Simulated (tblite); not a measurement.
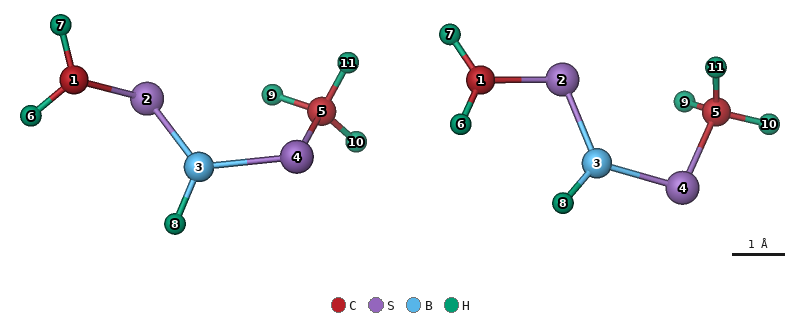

Two geometries of C₂H₆BS₂ (multiplicity 2), drawn at one scale. One is the start of a relaxation, the other its converged end. The picture is a ball-and-stick view, seen at a tilt.

Theory: GFN2-xTB geometry optimisation, gas phase in tblite 0.8.0. 

> Which of the two is the end point?

The right one is the relaxed one. S4 moves most after the best rigid fit: 0.92 Å. By element the largest moves are S 0.92 Å, H 0.76 Å, C 0.21 Å, B 0.19 Å. Near-neighbour distances that change, for instance: B3–S4 1.895 → 1.769 Å, C1–S2 1.814 → 1.692 Å, S2–B3 1.886 → 1.798 Å, C5–H9 1.125 → 1.085 Å. Bond angles that change, for instance: S2–C1–H6 114.1° → 121.1°, S4–C5–H10 113.5° → 106.9°, H6–C1–H7 116.3° → 121.8°. Groups turn about S4–C5 by about 65°, S2–B3 by about 60°, B3–S4 by about 45°. The energy falls by 1.312 eV in 94 geometry steps. Cost: 0.44 s on 1 thread of Arm Neoverse V1 (shared host).
